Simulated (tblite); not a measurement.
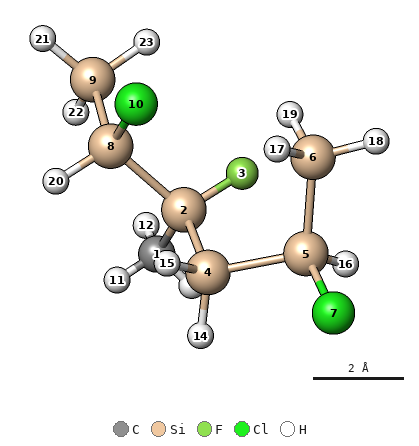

Fig. 1: The input geometry (ball-and-stick view, seen at a tilt; atoms are numbered from 1 in the order of the input). Bond lengths as drawn: Cl–Si 2.05 to 2.06 Å, C–H 1.09 to 1.10 Å, C–Si 1.86 Å, F–Si 1.61 Å, H–Si 1.48 to 1.50 Å and Si–Si 2.29 Å.

# CH$_{13}$Cl$_{2}$FSi$_{6}$: geometry relaxation (part 1 of 2)

The run: geometry relaxation of CH$_{13}$Cl$_{2}$FSi$_{6}$. Method and program: GFN2-xTB geometry optimisation, gas phase (tblite 0.8.0).

**Input**
```
{"job": {"xc": "GFN2-xTB", "basis": "xTB", "kind": "relax"}, "charge": 0, "multiplicity": 1}
C      1.500300    -2.323500     0.169900
Si     0.518800    -0.746500     0.119200
F      0.068800    -0.414000     1.629800
Si    -1.322400    -1.010800    -1.216000
Si    -3.155600    -0.506000     0.067200
Si    -3.037100     1.699200     0.667800
Cl    -4.869600    -0.870600    -1.011200
Si     1.783800     0.946000    -0.756300
Si     3.525500     1.298600     0.680800
Cl     0.653700     2.636500    -1.020500
H      1.839800    -2.611300    -0.826900
H      2.367000    -2.233400     0.818500
H      0.883400    -3.146000     0.569900
H     -1.372100    -2.436000    -1.669600
H     -1.225900    -0.156000    -2.420700
H     -3.221800    -1.398700     1.261800
H     -3.083300     2.576100    -0.528200
H     -4.158600     2.064900     1.570400
H     -1.756600     1.974400     1.388700
H      2.274100     0.548600    -2.105100
H      4.448500     2.335000     0.144900
H      4.286800     0.042500     0.861300
H      3.047800     1.757800     2.025900
```

The first line tells a small driver script what to run in tblite; the rest is the geometry in Å.

Command:
```bash
OMP_NUM_THREADS=1 python <driver script> task.json out
```

**The program's output**
```
step      E/eV     max force
  0    -899.92533    1.193
  1    -900.00385    0.669
  2    -900.05406    0.393
  3    -900.07391    0.445
  4    -900.11234    0.472
  5    -900.14005    0.436
  6    -900.16962    0.459
  7    -900.19771    0.453
  8    -900.22510    0.369
  9    -900.24372    0.239
 10    -900.25633    0.212
 11    -900.26580    0.220
 12    -900.27434    0.281
 13    -900.28308    0.273
 14    -900.29167    0.191
 15    -900.29909    0.195
 16    -900.30522    0.180
 17    -900.31048    0.192
 18    -900.31503    0.141
 19    -900.31978    0.214
 20    -900.32558    0.272
 21    -900.33218    0.253
 22    -900.33835    0.167
 23    -900.34293    0.149
 24    -900.34596    0.134
 25    -900.34831    0.107
 26    -900.35043    0.092
 27    -900.35214    0.118
 28    -900.35355    0.108
 29    -900.35483    0.079
 30    -900.35603    0.079
 31    -900.35706    0.073
 32    -900.35783    0.056
 33    -900.35845    0.051
 34    -900.35908    0.059
 35    -900.35975    0.057
 36    -900.36046    0.066
 37    -900.36112    0.068
 38    -900.36165    0.055
 39    -900.36205    0.042
 40    -900.36232    0.035
 41    -900.36232    0.034
 42    -900.36243    0.026
 43    -900.36267    0.033
 44    -900.36276    0.039
 45    -900.36304    0.045
 46    -900.36321    0.039
 47    -900.36339    0.029
 48    -900.36355    0.028
 49    -900.36374    0.033
 50    -900.36395    0.043
 51    -900.36418    0.050
 52    -900.36440    0.045
 53    -900.36460    0.036
 54    -900.36478    0.031
 55    -900.36497    0.032
 56    -900.36520    0.042
 57    -900.36547    0.043
 58    -900.36573    0.050
 59    -900.36595    0.036
 60    -900.36614    0.027
 61    -900.36632    0.027
 62    -900.36650    0.044
 63    -900.36670    0.048
 64    -900.36692    0.034
 65    -900.36712    0.030
 66    -900.36729    0.023
 67    -900.36742    0.030
 68    -900.36753    0.026
 69    -900.36763    0.024
 70    -900.36772    0.025
 71    -900.36782    0.026
 72    -900.36793    0.023
 73    -900.36806    0.030
 74    -900.36820    0.033
 75    -900.36833    0.037
 76    -900.36845    0.038
 77    -900.36855    0.027
 78    -900.36864    0.028
 79    -900.36873    0.027
 80    -900.36882    0.024
 81    -900.36894    0.030
 82    -900.36905    0.028
 83    -900.36915    0.019
 84    -900.36920    0.014
 85    -900.36925    0.015
 86    -900.36931    0.020
 87    -900.36939    0.029
 88    -900.36948    0.034
 89    -900.36957    0.028
 90    -900.36964    0.017
 91    -900.36969    0.016
 92    -900.36974    0.023
 93    -900.36980    0.031
 94    -900.36990    0.038
 95    -900.37004    0.035
 96    -900.37017    0.027
 97    -900.37025    0.021
 98    -900.37032    0.023
 99    -900.37041    0.032
100    -900.37053    0.031
101    -900.37067    0.041
102    -900.37082    0.039
103    -900.37096    0.027
104    -900.37111    0.038
105    -900.37126    0.034
106    -900.37137    0.027
107    -900.37145    0.021
108    -900.37153    0.021
109    -900.37165    0.026
110    -900.37182    0.033
111    -900.37200    0.036
112    -900.37213    0.023
113    -900.37221    0.023
114    -900.37229    0.024
115    -900.37240    0.032
116    -900.37254    0.036
117    -900.37268    0.032
118    -900.37279    0.023
119    -900.37287    0.021
120    -900.37295    0.026
121    -900.37305    0.031
122    -900.37316    0.031
123    -900.37328    0.026
124    -900.37340    0.031
125    -900.37353    0.036
126    -900.37368    0.040
127    -900.37384    0.031
128    -900.37396    0.020
129    -900.37403    0.019
130    -900.37409    0.020
131    -900.37417    0.025
132    -900.37430    0.034
133    -900.37451    0.052
134    -900.37480    0.062
135    -900.37510    0.054
136    -900.37531    0.035
137    -900.37543    0.021
138    -900.37552    0.020
139    -900.37561    0.031
140    -900.37572    0.034
141    -900.37587    0.032
142    -900.37601    0.026
143    -900.37612    0.027
144    -900.37624    0.023
145    -900.37639    0.035
146    -900.37659    0.042
147    -900.37685    0.044
148    -900.37715    0.045
149    -900.37746    0.042
150    -900.37774    0.036
151    -900.37794    0.028
152    -900.37810    0.027
153    -900.37824    0.031
154    -900.37839    0.031
155    -900.37856    0.027
156    -900.37868    0.025
157    -900.37876    0.019
158    -900.37883    0.023
159    -900.37889    0.023
160    -900.37896    0.015
161    -900.37899    0.013
162    -900.37903    0.012
163    -900.37908    0.023
164    -900.37915    0.029
165    -900.37922    0.023
166    -900.37929    0.013
167    -900.37932    0.010
168    -900.37935    0.013
169    -900.37938    0.015
170    -900.37942    0.018
171    -900.37947    0.019
172    -900.37952    0.017
173    -900.37956    0.018
174    -900.37959    0.014
175    -900.37962    0.012
176    -900.37964    0.012
177    -900.37967    0.014
178    -900.37970    0.016
179    -900.37974    0.018
180    -900.37979    0.021
181    -900.37985    0.018
182    -900.37990    0.014
183    -900.37994    0.013
184    -900.37997    0.013
185    -900.37999    0.012
186    -900.38003    0.016
187    -900.38008    0.020
188    -900.38015    0.018
189    -900.38022    0.017
190    -900.38026    0.012
191    -900.38029    0.015
192    -900.38032    0.016
193    -900.38038    0.022
194    -900.38045    0.027
195    -900.38053    0.023
196    -900.38060    0.016
197    -900.38065    0.014
198    -900.38068    0.014
199    -900.38071    0.015
200    -900.38075    0.015
201    -900.38079    0.016
202    -900.38084    0.019
203    -900.38089    0.016
204    -900.38093    0.019
205    -900.38098    0.022
206    -900.38105    0.022
207    -900.38112    0.026
208    -900.38119    0.023
209    -900.38126    0.024
210    -900.38134    0.022
211    -900.38143    0.032
212    -900.38153    0.036
213    -900.38161    0.023
214    -900.38166    0.013
215    -900.38170    0.013
216    -900.38175    0.028
217    -900.38181    0.035
218    -900.38188    0.031
219    -900.38194    0.017
220    -900.38199    0.017
221    -900.38203    0.016
222    -900.38208    0.020
223    -900.38214    0.021
224    -900.38220    0.029
225    -900.38226    0.026
226    -900.38231    0.017
227    -900.38235    0.012
228    -900.38238    0.012
229    -900.38240    0.013
230    -900.38243    0.013
231    -900.38247    0.017
232    -900.38252    0.017
233    -900.38256    0.012
234    -900.38259    0.011
235    -900.38261    0.008
236    -900.38265    0.014
237    -900.38269    0.017
238    -900.38274    0.018
239    -900.38280    0.017
240    -900.38287    0.017
241    -900.38295    0.021
242    -900.38303    0.020
243    -900.38311    0.018
244    -900.38318    0.017
245    -900.38325    0.020
246    -900.38334    0.033
247    -900.38348    0.043
248    -900.38365    0.045
249    -900.38377    0.038
250    -900.38391    0.024
251    -900.38399    0.014
252    -900.38405    0.016
253    -900.38413    0.026
254    -900.38424    0.029
255    -900.38440    0.034
256    -900.38460    0.035
257    -900.38480    0.031
258    -900.38494    0.027
259    -900.38503    0.020
260    -900.38513    0.028
261    -900.38526    0.032
262    -900.38539    0.046
263    -900.38554    0.056
264    -900.38572    0.038
265    -900.38597    0.030
266    -900.38610    0.030
267    -900.38632    0.030
268    -900.38644    0.025
269    -900.38652    0.029
270    -900.38663    0.025
271    -900.38675    0.028
272    -900.38695    0.030
273    -900.38711    0.037
274    -900.38727    0.034
275    -900.38739    0.023
276    -900.38750    0.021
277    -900.38760    0.021
278    -900.38769    0.024
279    -900.38779    0.022
280    -900.38790    0.030
281    -900.38804    0.036
282    -900.38816    0.037
283    -900.38826    0.023
284    -900.38835    0.022
285    -900.38844    0.022
286    -900.38855    0.035
287    -900.38868    0.035
288    -900.38878    0.018
289    -900.38885    0.017
290    -900.38890    0.025
291    -900.38895    0.028
292    -900.38900    0.023
293    -900.38903    0.010
294    -900.38905    0.008
295    -900.38907    0.017
296    -900.38910    0.022
297    -900.38913    0.020
298    -900.38916    0.011
299    -900.38918    0.009
300    -900.38920    0.010
301    -900.38922    0.011
302    -900.38924    0.015
303    -900.38926    0.015
304    -900.38929    0.013
305    -900.38931    0.013
306    -900.38933    0.011
307    -900.38935    0.013
308    -900.38937    0.013
309    -900.38939    0.013
310    -900.38941    0.010
311    -900.38943    0.009
312    -900.38944    0.008
313    -900.38945    0.009
314    -900.38946    0.007
315    -900.38947    0.007
316    -900.38948    0.008
317    -900.38949    0.010
318    -900.38950    0.010
319    -900.38952    0.009
320    -900.38953    0.007
321    -900.38955    0.008
322    -900.38956    0.008
323    -900.38957    0.007
324    -900.38958    0.007
325    -900.38959    0.007
326    -900.38960    0.009
327    -900.38961    0.008
328    -900.38962    0.007
329    -900.38963    0.006
330    -900.38963    0.006
331    -900.38964    0.007
332    -900.38964    0.007
333    -900.38965    0.005
334    -900.38965    0.005
335    -900.38966    0.006
336    -900.38967    0.006
337    -900.38967    0.006
338    -900.38968    0.005
339    -900.38968    0.005
340    -900.38969    0.005
341    -900.38969    0.006
342    -900.38970    0.008
343    -900.38971    0.007
344    -900.38971    0.005
345    -900.38972    0.005
346    -900.38972    0.005
347    -900.38973    0.007
348    -900.38974    0.011
349    -900.38975    0.013
350    -900.38976    0.009
351    -900.38977    0.009
352    -900.38978    0.008
353    -900.38979    0.010
354    -900.38980    0.011
355    -900.38981    0.008
356    -900.38982    0.008
357    -900.38983    0.009
358    -900.38984    0.009
359    -900.38985    0.009
360    -900.38987    0.007
361    -900.38987    0.007
362    -900.38988    0.005
363    -900.38989    0.007
364    -900.38990    0.006
365    -900.38990    0.006
366    -900.38991    0.005
367    -900.38991    0.005
368    -900.38992    0.005
369    -900.38992    0.004
370    -900.38992    0.004
```

**Trajectory as extended XYZ (Å, eV, eV/Å), 12 frames, from step=0 to step=370**
```
23
Properties=species:S:1:pos:R:3:forces:R:3 step=0 energy=-899.92533
C     1.5003   -2.3235    0.1699    0.1920  -0.9880   0.2960
Si    0.5188   -0.7465    0.1192   -0.4280   0.4240  -1.0300
F     0.0688   -0.4140    1.6298   -0.0990   0.0680   0.5280
Si   -1.3224   -1.0108   -1.2160   -0.3160  -0.7680  -0.2620
Si   -3.1556   -0.5060    0.0672   -0.3430  -0.2950   0.1540
Si   -3.0371    1.6992    0.6678   -0.0130   0.6580   0.4040
Cl   -4.8696   -0.8706   -1.0112    0.0510  -0.0200   0.1530
Si    1.7838    0.9460   -0.7563    0.2650   0.1510  -0.1770
Si    3.5255    1.2986    0.6808    0.5740   0.6070   0.4320
Cl    0.6537    2.6365   -1.0205    0.0510  -0.1510  -0.0490
H     1.8398   -2.6113   -0.8269   -0.0530   0.0280   0.2610
H     2.3670   -2.2334    0.8185    0.0960  -0.1110  -0.0380
H     0.8834   -3.1460    0.5699    0.3360   0.2790  -0.2200
H    -1.3721   -2.4360   -1.6696    0.0480   0.3910  -0.1230
H    -1.2259   -0.1560   -2.4207    0.0340  -0.2040   0.1250
H    -3.2218   -1.3987    1.2618   -0.0910   0.1410  -0.3090
H    -3.0833    2.5761   -0.5282    0.0060  -0.1310   0.3110
H    -4.1586    2.0649    1.5704    0.2880   0.0830  -0.2080
H    -1.7566    1.9744    1.3887   -0.4650  -0.0800  -0.2680
H     2.2741    0.5486   -2.1051   -0.1900   0.1400   0.1960
H     4.4485    2.3350    0.1449   -0.0920  -0.2690   0.2860
H     4.2868    0.0425    0.8613   -0.1040   0.2450   0.0160
H     3.0478    1.7578    2.0259    0.2550  -0.1970  -0.4800
23
Properties=species:S:1:pos:R:3:forces:R:3 step=33 energy=-900.35845
C     1.5733   -2.4075    0.1573   -0.0060  -0.0100   0.0010
Si    0.5216   -0.8494   -0.1620    0.0250   0.0200  -0.0050
F     0.0138   -0.4877    1.3642    0.0120   0.0010  -0.0090
Si   -1.5091   -1.1775   -1.2658   -0.0010  -0.0300  -0.0210
Si   -3.2967   -0.4791    0.0697   -0.0450  -0.0040   0.0110
Si   -3.1456    1.7493    0.7058    0.0210   0.0460   0.0070
Cl   -5.0751   -0.8112   -0.9157    0.0330   0.0000   0.0040
Si    1.9550    0.9156   -0.6912   -0.0300   0.0240  -0.0230
Si    3.7185    1.4511    0.7317    0.0130  -0.0230   0.0330
Cl    0.7112    2.5476   -0.9142    0.0090  -0.0020   0.0040
H     2.0023   -2.8153   -0.7513   -0.0130   0.0280  -0.0350
H     2.3912   -2.1991    0.8423   -0.0040  -0.0020   0.0070
H     0.9661   -3.1862    0.6073   -0.0100  -0.0260   0.0180
H    -1.5889   -2.5474   -1.8012   -0.0060  -0.0450  -0.0020
H    -1.4576   -0.3577   -2.4898    0.0110   0.0080  -0.0240
H    -3.4134   -1.3763    1.2313   -0.0030  -0.0160   0.0010
H    -3.1501    2.6336   -0.4638   -0.0110   0.0010   0.0100
H    -4.2087    2.2218    1.5988    0.0130  -0.0040  -0.0070
H    -1.8654    1.9219    1.3914   -0.0220   0.0220   0.0170
H     2.4507    0.7139   -2.0664   -0.0010  -0.0160   0.0040
H     4.6651    2.4688    0.2606   -0.0260  -0.0040  -0.0050
H     4.4888    0.2170    0.9319    0.0340   0.0130   0.0130
H     3.2483    1.8809    2.0510    0.0080   0.0180   0.0000
23
Properties=species:S:1:pos:R:3:forces:R:3 step=67 energy=-900.36742
C     1.5482   -2.4291    0.1144    0.0030   0.0000   0.0020
Si    0.5166   -0.8503   -0.1615    0.0290   0.0090   0.0010
F     0.0118   -0.5066    1.3702    0.0080   0.0000  -0.0160
Si   -1.5061   -1.2189   -1.2688   -0.0130   0.0120   0.0100
Si   -3.2724   -0.4527    0.0648   -0.0070   0.0110   0.0060
Si   -3.1484    1.7770    0.7261   -0.0010  -0.0140  -0.0080
Cl   -5.0441   -0.7641   -0.9398    0.0060   0.0030   0.0030
Si    1.9698    0.9041   -0.6668   -0.0030  -0.0140  -0.0060
Si    3.7301    1.4775    0.7513   -0.0010  -0.0030   0.0030
Cl    0.7548    2.5527   -0.9137   -0.0180   0.0080   0.0000
H     1.9650   -2.8035   -0.8146   -0.0070  -0.0070   0.0020
H     2.3730   -2.2578    0.8011    0.0000   0.0020   0.0020
H     0.9322   -3.2155    0.5404    0.0090  -0.0090  -0.0100
H    -1.5966   -2.6226   -1.7145   -0.0070  -0.0060   0.0070
H    -1.4477   -0.4792   -2.5428    0.0010   0.0030  -0.0040
H    -3.4026   -1.3617    1.2177   -0.0110   0.0090  -0.0040
H    -3.1567    2.6708   -0.4361   -0.0020   0.0000   0.0070
H    -4.2442    2.2091    1.6006    0.0080   0.0010  -0.0080
H    -1.8952    1.9893    1.4485   -0.0050  -0.0090  -0.0010
H     2.4678    0.6760   -2.0378    0.0100  -0.0020   0.0070
H     4.6275    2.5217    0.2452   -0.0020   0.0060  -0.0080
H     4.5550    0.2848    0.9750    0.0100  -0.0070   0.0000
H     3.2575    1.9259    2.0629   -0.0070   0.0090   0.0140
```

Timing: the GFN2-xTB geometry optimisation behind this (23 atoms in its input) needed 21 s of wall time on one thread of Intel Xeon Platinum 8259CL. The host was shared with other jobs, which can slow a run.
